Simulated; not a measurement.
# Simulated STM of Be(0001)-(√3×√3)R30°-As, fcc site, part 4 of 4

Aim: Tersoff-Hamann images and vacuum spectra of Be(0001)-(√3×√3)R30°-As, fcc site.

unnamed code; plane-wave DFT, r2SCAN, unnamed-code PAW (the session's first sound run).

So far, work function, upper face (eV): step 2 (relaxing the slab, r2SCAN) 5.21; step 3 (band densities for the images, r2SCAN) 5.21; step 4 (another functional: hamiltonian.xc = "lda") 5.26; step 5 (another functional: hamiltonian.xc = "rpbe") 4.91.

**7. A changed input**

This step: plane-wave DFT, r2SCAN, unnamed-code PAW; Tersoff-Hamann images, but for the change named below (unnamed code).

Another changed input: it repeats the earlier run that gave the images with hamiltonian.pseudopotentials to kind: paw, source: jth, scf.occupations.method from fermi_dirac to cold and scf.occupations.width from 0.05 to 0.005; its output block differs too.

Input file input.yaml:

```yaml
crystal:
  lattice:
    - [3.9663963493, 0.0, 0.0]
    - [1.9831981747, 3.435, 0.0]
    - [0.0, 0.0, 24.1317495328]
  atoms:
    - { symbol: Be, position: [0.0, 0.3333333333, 0.3522330608] }
    - { symbol: Be, position: [0.3333333333, 0.6666666667, 0.3522330608] }
    - { symbol: Be, position: [0.6666666667, 0.0, 0.3522330608] }
    - { symbol: Be, position: [1.7e-09, 0.0, 0.4265838656] }
    - { symbol: Be, position: [0.3333333333, 0.3333333317, 0.4265838656] }
    - { symbol: Be, position: [0.666666665, 0.6666666683, 0.4265838656] }
    - { symbol: Be, position: [-0.0007611815, 0.3340945148, 0.5016920277] }
    - { symbol: Be, position: [0.3333333333, 0.6659054852, 0.5016920277] }
    - { symbol: Be, position: [0.6674278481, 0.0, 0.5016920277] }
    - { symbol: Be, position: [-0.0050254846, 0.0, 0.5773701995] }
    - { symbol: Be, position: [0.3333333333, 0.338358818, 0.5773701995] }
    - { symbol: Be, position: [0.6716921513, 0.661641182, 0.5773701995] }
    - { symbol: As, position: [0.3333333333, 1.0, 0.6505063731] }
kpoints:
  mp_grid: { grid: [18, 18, 1] }
hamiltonian:
  xc: r2scan
  pseudopotentials: { kind: paw, source: jth }
scf:
  occupations: { method: cold, width: 0.005 }
  convergence: { dr2_threshold: 1.0e-09 }
  n_extra_bands: 26
efield:
  axis: 3
  dipole_correction: true
  ramp_position: 0.97
  ramp_width: 0.06
output:
  band_densities: [{ e_range: [-1.0, 0] }, { e_range: [0, 1.0] }]
  write_potential: true
  write_density: true
  volumetric_format: npy
```

Command:

```sh
$ dft run input.yaml --threads 4 --pin off --max-ram 6144MiB --backend cpu --events-out ev --progress --plain --runs-dir out
```

Numbers of over 12 decimals in the logs are rounded to 6 here.

The log of the run:

```text
Warning: <dir> the checks of this Be dataset prove no rule for summing its radial tables, as where they were carried onto another mesh than they were made on, and Gregory's rule is taken, under which a leading mesh point left out moves its sums only by what lay on the interval it spanned. That does not make them correct, and they differ from Quantum ESPRESSO's on this file; a re-export a fraction of a mesh step off can move them. hamiltonian.pseudopotentials.radial_quadrature: simpson_from_first_knot sums it by `pw.x`'s rule; on a PAW file no value gives `pw.x`'s numbers. What more to know: hamiltonian.pseudopotentials.radial_quadrature, in the input reference
Warning: <dir> the checks of this As dataset prove no rule for summing its radial tables, as where they were carried onto another mesh than they were made on, and Gregory's rule is taken, under which a leading mesh point left out moves its sums only by what lay on the interval it spanned. That does not make them correct, and they differ from Quantum ESPRESSO's on this file; a re-export a fraction of a mesh step off can move them. hamiltonian.pseudopotentials.radial_quadrature: simpson_from_first_knot sums it by `pw.x`'s rule; on a PAW file no value gives `pw.x`'s numbers. What more to know: hamiltonian.pseudopotentials.radial_quadrature, in the input reference
[...]
Crystal: 13 atoms, lattice volume = 328.785 Å³
Basis set: ecut = 1350 eV, 37015 PW (Γ), exchange–correlation on 240×240×1440 points (64 copies of the dense FFT grid, shifted against one another)
Bands: 58, of which v1, the nominal top of the filled ones, is band 32 counted from 1 (31 counted from 0)
Symmetry: 6 space group operations
[...]
k-points: 37 of 324 (time reversal used)
[...]
SCF iter   1: F=—  HF=-9691.530065 eV  |F-HF|=—  |Δ(HF+E_count)|=         —  Δρ=2.23e-2  dr2=3.44e1  dr2_τ=3.39e-1  ethr=3.10e-3  p=-0.000 e·Å  D=-4.97e-8 V/Å  ΔV_dip=0.00 eV  dr2_dipole=8.71e0  V_vac-E_F(+/−)=7.96/7.96 eV  ⟨swp⟩=7.9  Hψ=12551  notcnv=0  defer=492
[...]
SCF iter  22: F=-9689.401595 eV  HF=-9689.401595 eV  |F-HF|=3.09e-11  |Δ(HF+E_count)|=  9.46e-10  S|Δr|=    0.00e0  Δρ=3.34e-8  dr2=4.03e-11  dr2_τ=7.86e-14  ethr=1.00e-12  p=0.011 e·Å  D=5.89e-3 V/Å  ΔV_dip=-0.14 eV  dr2_dipole=1.68e-11  V_vac-E_F(+/−)=5.23/5.37 eV  ⟨swp⟩=4.7  Hψ=6367  notcnv=0
SCF 1 converged in 22 iterations: F = -9689.401595 eV  dr2 = 4.03e-11
[...]
WARN: The input density's exchange-correlation potential varies sharply where the density is thin. Do not read a vacuum level from v_tot or v_xc, or from such a field of the output density. On a cell that repeats whose density bears no net charge and no dipole along the vacuum's axis use v_es (v_loc + v_h of the components); under efield.dipole_correction with no amplitude use v_es + v_field, which holds any external [...]
SCF converged after 22 iterations
Stability not checked: this state was not tested for a lower state beside it, because cold or Methfessel-Paxton smearing, or corrected tetrahedra, fill the levels in a way that the test cannot read (fill_not_monotonic; see scf.lower_state_search)
[...]
Free energy (F): -9689.401595 eV
[...]
Internal energy: -9689.401474 eV  (E = F + TS)
E sigma→0 (E₀):  -9689.401555 eV
Entropy (-TS):   -0.000122 eV (-0.009 meV/atom)
Fermi energy:    -0.157725 eV
Dipole field:    D = 0.005890 V/Å  (p = 0.010702 e·Å, saw-weighted, corrected)
Work function:   Φ+ = 5.2304 eV   Φ− = 5.3725 eV
[...]
--- Band table (eV; the first three rows and the last of 37) ---
  k-point 0: bands = [... 28 lower, -0.9232, -0.7159, -0.7159, -0.5038, -0.1221, 0.6072, 0.6072, 1.4767, ... 22 higher]
  k-point 1: bands = [... 28 lower, -0.8416, -0.5863, -0.3569, -0.2313, 0.0176, 0.6600, 0.8540, 1.3586, ... 22 higher]
  k-point 2: bands = [... 28 lower, -1.1348, -0.6237, -0.0371, 0.1547, 0.3125, 1.0155, 1.1769, 1.6321, ... 22 higher]
  k-point 36: bands = [... 28 lower, -2.5377, -1.7474, 0.0073, 0.0073, 0.6773, 2.4993, 2.4993, 3.3426, ... 22 higher]
--- Band densities, each state counted as filled ---
  window                                       electrons  max residual (eV)  cut levels
  e_range: [-1, 0]                              3.364198             2.2e-6           0
  e_range: [0, 1]                               2.666667             5.3e-5           0
```

The job ended after 6.6 min (4 threads of Arm Neoverse V1, shared host; peak memory 5.2 GiB; 25 min of CPU time).

Numbers from this step:

```yaml
work_function_upper_face: 5.230 eV
work_function_lower_face: 5.373 eV
dipole_along_the_normal: 0.01070 e·Å
decay_constant_at_minus_1_v: 1.401 Å⁻¹
decay_constant_at_plus_1_v: 1.283 Å⁻¹
step_between_the_vacuum_levels: -0.1421 eV
```

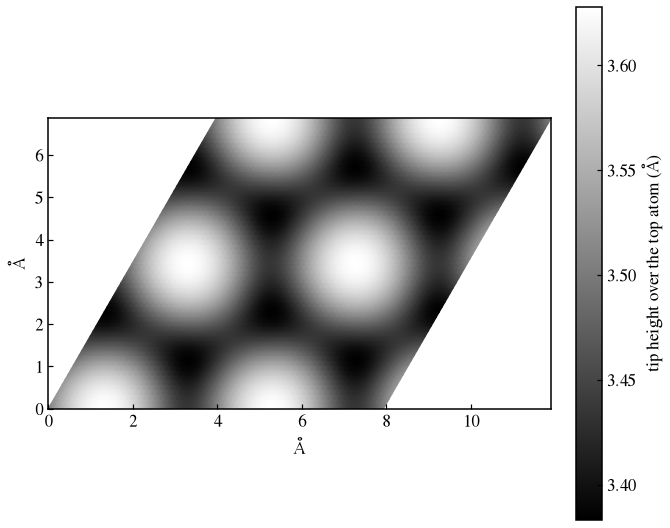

Tip height over the top atom over a1 and a2. Constant current at the density 9.524e-06 e/Å^3, sample bias -1 V. The cell is repeated, with its origin at the lower left corner.

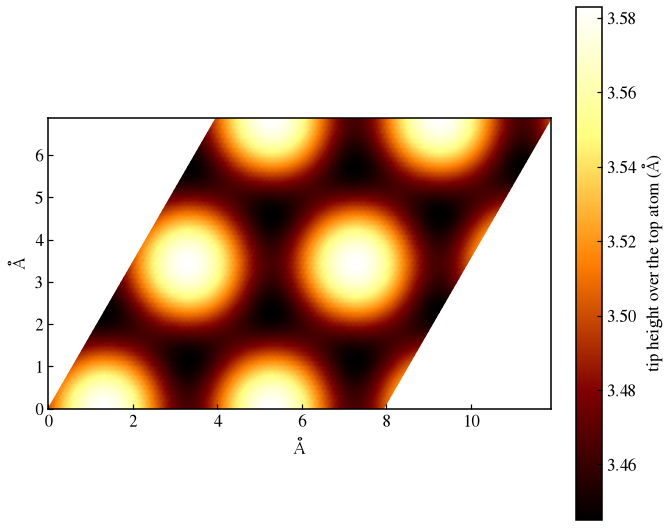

Tip height over the top atom over a1 and a2. Constant current at the density 2.283e-05 e/Å^3, sample bias +1 V. The cell is repeated, with its origin at the lower left corner.

```
                                    quantity  this run  earlier run  difference
              work function, upper face (eV)     5.230        5.214       0.017
              work function, lower face (eV)     5.373        5.357       0.015
               dipole along the normal (e·Å)   0.01070      0.01081     -1.1e-4
                decay constant at -1 V (Å⁻¹)     1.401        1.400      7.9e-4
corrugation at -1 V, setpoint from 3.5 Å (Å)    0.2458       0.2459     -1.1e-4
                decay constant at +1 V (Å⁻¹)     1.283        1.282      0.0012
corrugation at +1 V, setpoint from 3.5 Å (Å)    0.1387       0.1381      6.1e-4
```

What moves beyond 0.01 in its unit (for the dipole 0.5 % and 5e-5 e·Å, for corrugations under 0.1 Å a tenth of their size): dipole along the normal (-0.000111 e·Å), work function, upper face (+0.0166 eV) and work function, lower face (+0.0151 eV).

**8. Results**

```yaml
work_function: 5.21 eV
filled_states_sample_bias_minus_0p3_v_setpoint_the_mean_density_at_3p5_a: corrugation 0.15 Å, highest over As
filled_states_sample_bias_minus_1_v_setpoint_the_mean_density_at_3p5_a: corrugation 0.25 Å, highest over As
filled_states_sample_bias_minus_2_v_setpoint_the_mean_density_at_3p5_a: corrugation 0.38 Å, highest over As
empty_states_sample_bias_plus_0p3_v_setpoint_the_mean_density_at_3p5_a: corrugation 0.056 Å, highest over Be
empty_states_sample_bias_plus_1_v_setpoint_the_mean_density_at_3p5_a: corrugation 0.14 Å, highest over As
empty_states_sample_bias_plus_2_v_setpoint_the_mean_density_at_3p5_a: corrugation 0.087 Å, highest over As
```

**Reading.** The bright spots lie over As in the filled states and over Be or, by bias and height, over As in the empty states, with corrugations from 0.056 to 0.38 Å. Between 3 and 5 Å the density falls as exp(−2κz) with κ from 1.15 to 1.46 Å⁻¹, so the current drops by a factor of 10 to 19 per ångström. The Tersoff-Hamann model takes an s-wave tip and leaves out forces between tip and sample. The in-plane cell was held at the value typed in, not relaxed. Spin-orbit coupling is left out.

[Logs are printed without paths, hosts, clocks, repeated set-up lines and the standing remarks that a program may print on its own settings, such as how far it seeks lower states.]

[Hosts, paths, dates, database ids (printed as entryN), source tags and the programs' standing remarks are cut or masked in the printed files.]
